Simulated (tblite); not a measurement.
## Geometry relaxation, with input and output: C5H9F3Si2

- system: C5H9F3Si2, SMILES C[Si]1(C(F)=C(F)F)C[SiH2]C1
- method: GFN2-xTB geometry optimisation, gas phase (tblite 0.8.0)

It belongs to a series of runs on one base structure; here: H on Si replaced by CF=CF2.

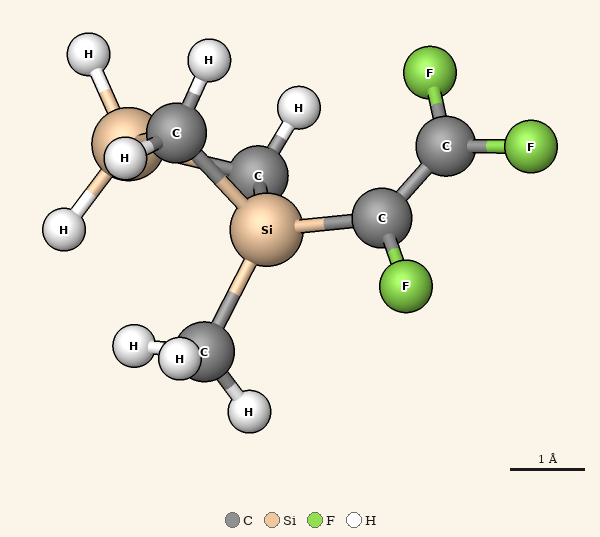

The input geometry (ball-and-stick view, seen at a tilt).

**Input file**
```
{"job": {"kind": "relax", "xc": "GFN2-xTB", "basis": "xTB"}, "charge": 0, "multiplicity": 1}
C     -0.080200    -1.978500     0.861000
Si     0.258300    -0.329000     0.035200
C      2.005900     0.030000    -0.311400
F      2.962600    -0.726500     0.272600
C      2.428000     0.998600    -1.114000
F      1.547200     1.830500    -1.774800
F      3.784600     1.156300    -1.296500
C     -0.995700     0.117900    -1.247800
Si    -2.103800     0.558100     0.209600
C     -0.514900     1.016100     1.105100
H      0.246700    -2.826400     0.247600
H     -1.203700    -2.032300     1.011400
H      0.334600    -1.913400     1.876000
H     -1.400600    -0.731500    -1.841200
H     -0.813000     1.022300    -1.844800
H     -3.037700     1.653800     0.007200
H     -2.682800    -0.639200     0.820900
H     -0.522400     0.772700     2.165200
H     -0.223000     2.029900     0.811400
```

The first line tells a small driver script what to run in tblite; the rest is the geometry in Å.

Hardware: 1 CPU thread, shared host.

Launched with:
```bash
OMP_NUM_THREADS=1 python <driver script> task.json out
```

**Output**
```
step      E/eV     max force
  0    -893.47332    2.192
  1    -893.74394    1.329
  2    -893.90461    1.177
  3    -894.03037    1.187
  4    -894.14530    0.977
  5    -894.18047    1.037
  6    -894.20500    0.434
  7    -894.22700    0.394
  8    -894.24239    0.318
  9    -894.25546    0.298
 10    -894.26694    0.283
 11    -894.27930    0.376
 12    -894.29176    0.321
 13    -894.30266    0.226
 14    -894.31136    0.211
 15    -894.31897    0.212
 16    -894.32641    0.223
 17    -894.33351    0.216
 18    -894.34046    0.228
 19    -894.34859    0.277
 20    -894.35846    0.310
 21    -894.36873    0.325
 22    -894.37770    0.218
 23    -894.38541    0.248
 24    -894.39315    0.237
 25    -894.40214    0.298
 26    -894.41142    0.248
 27    -894.41876    0.242
 28    -894.42369    0.143
 29    -894.42717    0.131
 30    -894.42966    0.108
 31    -894.43131    0.112
 32    -894.43244    0.071
 33    -894.43345    0.094
 34    -894.43454    0.083
 35    -894.43566    0.125
 36    -894.43672    0.120
 37    -894.43774    0.081
 38    -894.43884    0.102
 39    -894.44018    0.089
 40    -894.44179    0.117
 41    -894.44333    0.091
 42    -894.44454    0.076
 43    -894.44554    0.062
 44    -894.44668    0.081
 45    -894.44805    0.107
 46    -894.44954    0.101
 47    -894.45092    0.082
 48    -894.45227    0.092
 49    -894.45405    0.118
 50    -894.45677    0.184
 51    -894.45983    0.208
 52    -894.46261    0.194
 53    -894.46549    0.099
 54    -894.46743    0.116
 55    -894.46883    0.127
 56    -894.47131    0.122
 57    -894.47339    0.104
 58    -894.47518    0.075
 59    -894.47632    0.062
 60    -894.47735    0.083
 61    -894.47856    0.103
 62    -894.47986    0.101
 63    -894.48076    0.107
 64    -894.48170    0.064
 65    -894.48228    0.058
 66    -894.48296    0.069
 67    -894.48385    0.080
 68    -894.48461    0.073
 69    -894.48527    0.058
 70    -894.48557    0.085
 71    -894.48605    0.066
 72    -894.48634    0.040
 73    -894.48666    0.030
 74    -894.48678    0.035
 75    -894.48708    0.037
 76    -894.48733    0.043
 77    -894.48762    0.039
 78    -894.48782    0.033
 79    -894.48798    0.035
 80    -894.48815    0.053
 81    -894.48836    0.043
 82    -894.48874    0.036
 83    -894.48890    0.026
 84    -894.48911    0.034
 85    -894.48929    0.030
 86    -894.48949    0.025
 87    -894.48963    0.019
 88    -894.48971    0.015
 89    -894.48975    0.014
 90    -894.48980    0.014
 91    -894.48987    0.016
 92    -894.48995    0.017
 93    -894.49004    0.018
 94    -894.49013    0.020
 95    -894.49021    0.020
 96    -894.49031    0.023
 97    -894.49046    0.026
 98    -894.49061    0.035
 99    -894.49075    0.029
100    -894.49086    0.023
101    -894.49095    0.023
102    -894.49104    0.018
103    -894.49113    0.023
104    -894.49119    0.016
105    -894.49123    0.019
106    -894.49129    0.017
107    -894.49135    0.017
108    -894.49141    0.016
109    -894.49144    0.013
110    -894.49147    0.014
111    -894.49151    0.014
112    -894.49156    0.025
113    -894.49164    0.030
114    -894.49174    0.031
115    -894.49185    0.025
116    -894.49193    0.018
117    -894.49200    0.016
118    -894.49206    0.017
119    -894.49213    0.019
120    -894.49221    0.022
121    -894.49231    0.025
122    -894.49245    0.026
123    -894.49263    0.029
124    -894.49280    0.025
125    -894.49291    0.023
126    -894.49296    0.013
127    -894.49298    0.013
128    -894.49300    0.011
129    -894.49304    0.018
130    -894.49307    0.015
131    -894.49310    0.013
132    -894.49314    0.013
133    -894.49318    0.019
134    -894.49321    0.018
135    -894.49324    0.016
136    -894.49327    0.014
137    -894.49331    0.017
138    -894.49335    0.023
139    -894.49340    0.021
140    -894.49346    0.022
141    -894.49352    0.024
142    -894.49357    0.020
143    -894.49361    0.016
144    -894.49363    0.010
145    -894.49365    0.013
146    -894.49367    0.020
147    -894.49370    0.026
148    -894.49375    0.022
149    -894.49378    0.010
150    -894.49380    0.011
151    -894.49381    0.010
152    -894.49383    0.014
153    -894.49385    0.011
154    -894.49387    0.007
```

**Trajectory as extended XYZ (Å, eV, eV/Å), 6 of the 155 frames kept, from step=0 to step=154**
```
19
Properties=species:S:1:pos:R:3:forces:R:3 step=0 energy=-893.47332
C    -0.0802   -1.9785    0.8610   -1.1590  -0.0260   0.3000
Si    0.2583   -0.3290    0.0352   -0.1360  -0.1640   0.5310
C     2.0059    0.0300   -0.3114    1.6360   0.2630  -0.5500
F     2.9626   -0.7265    0.2726   -0.1800   0.1110  -0.0800
C     2.4280    0.9986   -1.1140    0.4610   0.1200  -0.2100
F     1.5472    1.8305   -1.7748    1.8330  -0.9310   0.7610
F     3.7846    1.1563   -1.2965   -1.7570   0.6470  -0.4140
C    -0.9957    0.1179   -1.2478   -1.2750  -0.6720  -1.5610
Si   -2.1038    0.5581    0.2096   -1.2690   0.6460   0.1790
C    -0.5149    1.0161    1.1051   -0.0970  -0.0240   0.5860
H     0.2467   -2.8264    0.2476   -0.0140   0.1670   0.7280
H    -1.2037   -2.0323    1.0114    1.4230  -0.2600  -0.2790
H     0.3346   -1.9134    1.8760    0.1350  -0.6550  -0.5120
H    -1.4006   -0.7315   -1.8412    0.4740   0.8800  -0.0750
H    -0.8130    1.0223   -1.8448    0.0260  -0.7530  -0.0120
H    -3.0377    1.6538    0.0072   -0.1660  -0.0020  -0.0100
H    -2.6828   -0.6392    0.8209   -0.2390   0.1840  -0.0790
H    -0.5224    0.7727    2.1652    0.2290   0.8040  -0.0110
H    -0.2230    2.0299    0.8114    0.0750  -0.3340   0.7080
19
Properties=species:S:1:pos:R:3:forces:R:3 step=31 energy=-894.43131
C     0.1867   -2.0695    0.8406    0.0030  -0.0030   0.0050
Si    0.1822   -0.2998    0.1661    0.0030   0.0090  -0.0610
C     2.0044   -0.0007   -0.3119    0.0390   0.0200  -0.0090
F     2.8998   -0.8668    0.2121    0.0150   0.0200   0.0280
C     2.4755    0.9492   -1.1000    0.0040   0.0300  -0.0160
F     1.6927    1.8497   -1.6893   -0.0520   0.0020   0.0450
F     3.7437    1.1706   -1.4341   -0.0090  -0.0100  -0.0120
C    -1.1458    0.0089   -1.1780   -0.0050   0.0080   0.0090
Si   -2.2783    0.8446    0.1271   -0.0060   0.0240   0.0270
C    -0.7049    1.0277    1.2236   -0.0970   0.0430  -0.0350
H     0.6464   -2.7436    0.1239    0.0010  -0.0450   0.0190
H    -0.8217   -2.4190    1.0307   -0.0150   0.0120   0.0190
H     0.7503   -2.1422    1.7652    0.0040  -0.0100   0.0100
H    -1.5293   -0.8676   -1.6904   -0.0280   0.0370   0.0040
H    -0.8335    0.7184   -1.9393    0.0220  -0.0500  -0.0120
H    -2.9643    2.0769   -0.2589    0.0400  -0.0080  -0.0090
H    -3.2279   -0.1034    0.7126   -0.0010  -0.0040  -0.0030
H    -0.8090    0.8558    2.2904    0.0130  -0.0460  -0.0420
H    -0.2768    2.0199    1.1020    0.0670  -0.0320   0.0320
19
Properties=species:S:1:pos:R:3:forces:R:3 step=62 energy=-894.47986
C     0.2891   -2.1642    0.9046    0.0130  -0.0180  -0.0060
Si    0.1643   -0.4250    0.1626   -0.0470   0.0180   0.0880
C     1.9468    0.0358   -0.3376   -0.0210  -0.0600   0.0100
F     2.9336   -0.7622    0.1212    0.0470  -0.0010   0.0270
C     2.2850    1.0709   -1.0831   -0.0150   0.0210  -0.0240
F     1.3767    1.9006   -1.5905   -0.0350   0.0610   0.0050
F     3.5022    1.4561   -1.4507    0.0440   0.0040  -0.0180
C    -1.1617   -0.1066   -1.1793   -0.0500   0.0500   0.0040
Si   -2.1483    1.0651   -0.0090    0.0260  -0.0260  -0.0560
C    -0.7130    0.8889    1.2559    0.0710  -0.0510  -0.0170
H     0.6752   -2.8784    0.1850    0.0130  -0.0220  -0.0390
H    -0.6825   -2.5154    1.2321   -0.0370   0.0080   0.0060
H     0.9549   -2.1778    1.7621    0.0070   0.0170   0.0080
H    -1.6980   -0.9873   -1.5191   -0.0040   0.0100  -0.0010
H    -0.7914    0.3981   -2.0660    0.0090  -0.0200  -0.0170
H    -2.3985    2.4161   -0.5083    0.0330  -0.0240  -0.0040
H    -3.3923    0.4624    0.4682   -0.0400  -0.0220   0.0150
H    -1.0032    0.5274    2.2383   -0.0020   0.0610  -0.0020
H    -0.1488    1.8048    1.4063   -0.0100  -0.0070   0.0220
19
Properties=species:S:1:pos:R:3:forces:R:3 step=92 energy=-894.48995
C     0.3594   -2.2380    0.9209    0.0020  -0.0060  -0.0010
Si    0.1416   -0.4931    0.2147   -0.0040  -0.0110   0.0010
C     1.8842    0.0608   -0.3367    0.0080   0.0060  -0.0070
F     2.9314   -0.7075    0.0340   -0.0080   0.0110  -0.0070
C     2.1334    1.1465   -1.0471    0.0030  -0.0030   0.0060
F     1.1643    1.9643   -1.4552    0.0100   0.0010   0.0140
F     3.3120    1.6016   -1.4638   -0.0060   0.0000   0.0010
C    -1.1731   -0.1921   -1.1466   -0.0030   0.0080  -0.0020
Si   -2.0221    1.1873   -0.1079    0.0080  -0.0070   0.0050
C    -0.7335    0.8402    1.2801    0.0030  -0.0020  -0.0100
H     0.7033   -2.9301    0.1577   -0.0030  -0.0010   0.0030
H    -0.5770   -2.6160    1.3172   -0.0040   0.0070  -0.0080
H     1.0904   -2.2483    1.7239   -0.0010   0.0060  -0.0010
H    -1.8081   -1.0498   -1.3484    0.0030  -0.0020  -0.0010
H    -0.7877    0.1420   -2.1050   -0.0010  -0.0090   0.0130
H    -1.9399    2.5266   -0.6812    0.0000   0.0020  -0.0090
H    -3.3966    0.8642    0.2791   -0.0150   0.0000   0.0040
H    -1.1660    0.4542    2.1987    0.0050   0.0100   0.0060
H    -0.1260    1.6964    1.5582    0.0020  -0.0110  -0.0080
19
Properties=species:S:1:pos:R:3:forces:R:3 step=123 energy=-894.49263
C     0.3354   -2.2392    0.9254   -0.0080   0.0020   0.0000
Si    0.1461   -0.5002    0.1997    0.0010   0.0100  -0.0270
C     1.8914    0.0397   -0.3595   -0.0130  -0.0050   0.0020
F     2.9293   -0.7740   -0.0705   -0.0040  -0.0070  -0.0030
C     2.1488    1.1711   -0.9909    0.0050   0.0000   0.0050
F     1.1887    2.0358   -1.3148    0.0070  -0.0060   0.0070
F     3.3286    1.6328   -1.3961   -0.0040   0.0080  -0.0110
C    -1.1801   -0.2116   -1.1542   -0.0090   0.0090   0.0020
Si   -2.0376    1.1580   -0.1088   -0.0100   0.0030  -0.0050
C    -0.6981    0.8695    1.2413    0.0090   0.0000   0.0110
H     0.6961   -2.9412    0.1800    0.0220   0.0030  -0.0070
H    -0.6168   -2.6068    1.2913   -0.0140   0.0040   0.0190
H     1.0389   -2.2455    1.7523    0.0040  -0.0090   0.0020
H    -1.8075   -1.0737   -1.3613    0.0160  -0.0010  -0.0030
H    -0.7985    0.1334   -2.1103   -0.0020  -0.0050   0.0040
H    -2.0255    2.4888   -0.7086    0.0020  -0.0060   0.0000
H    -3.3854    0.7947    0.3357   -0.0030  -0.0010  -0.0090
H    -1.0846    0.5396    2.2003   -0.0150  -0.0150   0.0140
H    -0.0788    1.7382    1.4413    0.0160   0.0180   0.0010
19
Properties=species:S:1:pos:R:3:forces:R:3 step=154 energy=-894.49387
C     0.3412   -2.2281    0.9440    0.0010  -0.0010  -0.0020
Si    0.1463   -0.4984    0.1963    0.0010  -0.0040   0.0010
C     1.8878    0.0259   -0.3878    0.0020   0.0000   0.0060
F     2.9078   -0.8367   -0.1922   -0.0020   0.0020  -0.0050
C     2.1536    1.1827   -0.9674   -0.0050  -0.0020  -0.0020
F     1.2054    2.0902   -1.1957   -0.0010   0.0010  -0.0020
F     3.3254    1.6353   -1.4045    0.0000  -0.0030   0.0030
C    -1.1820   -0.2200   -1.1574   -0.0020  -0.0010   0.0020
Si   -2.0381    1.1568   -0.1197    0.0000  -0.0050   0.0000
C    -0.7030    0.8694    1.2363    0.0030  -0.0010   0.0020
H     0.7148   -2.9348    0.2090    0.0010   0.0010   0.0010
H    -0.6112   -2.5976    1.3091    0.0010   0.0020  -0.0010
H     1.0392   -2.2216    1.7759   -0.0010   0.0010  -0.0010
H    -1.8061   -1.0860   -1.3577    0.0000   0.0040   0.0000
H    -0.8023    0.1177   -2.1169    0.0040   0.0000   0.0020
H    -2.0149    2.4829   -0.7286    0.0000   0.0000   0.0010
H    -3.3912    0.8010    0.3142   -0.0020   0.0000  -0.0010
H    -1.0942    0.5307    2.1912   -0.0050   0.0010  -0.0040
H    -0.0882    1.7396    1.4443    0.0050   0.0050   0.0000
```

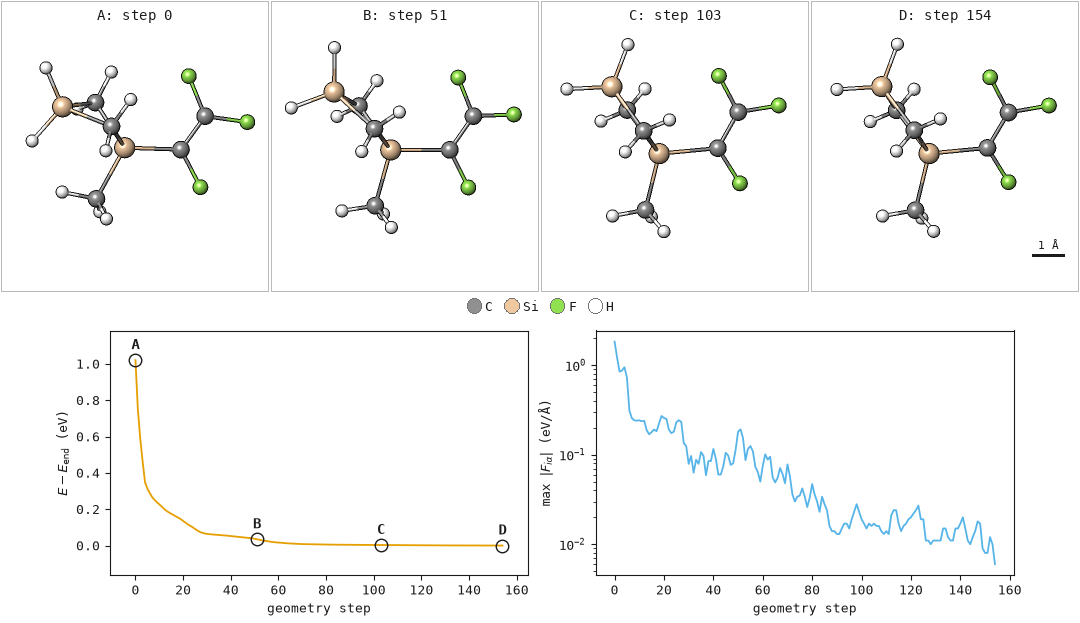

Frames of the relaxation (ball-and-stick view, seen at a tilt) above the curves, on which the letters mark them (steps are counted from 0).

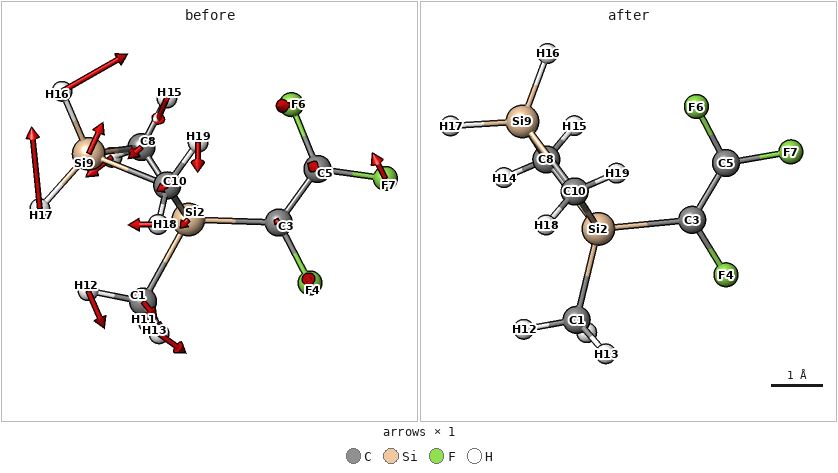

Before (left) and after (right) the relaxation, at one scale (ball-and-stick view, seen at a tilt). The red arrows give the displacements, at true length. The atom that moves furthest after the best rigid fit is H17 (1.71 Å). Largest moves by element: H 1.71 Å, Si 0.71 Å, F 0.71 Å, C 0.48 Å. Among the contacts that change: Si2–C3 1.817 → 1.910 Å, Si2–C8 1.849 → 1.917 Å, C1–H12 1.135 → 1.085 Å, C5–F6 1.380 → 1.332 Å. Among the angles that change: H18–C10–H19 118.1° → 106.6°, C1–Si2–C10 107.7° → 118.9°, F6–C5–F7 119.7° → 109.8°. The energy falls by 1.021 eV in 154 geometry steps. Largest force component: 1.8 eV/Å at the start, 0.006 eV/Å at the end. (Atoms are counted from 1 in the order of the input.)

**Key numbers**

- outcome: converged
- total energy: −894.4939 eV
- wall time: 5.4 s
- peak memory: 0.18 GiB

Hardware used: one thread of Intel Xeon at 2.5 GHz. The machine was shared with other jobs.
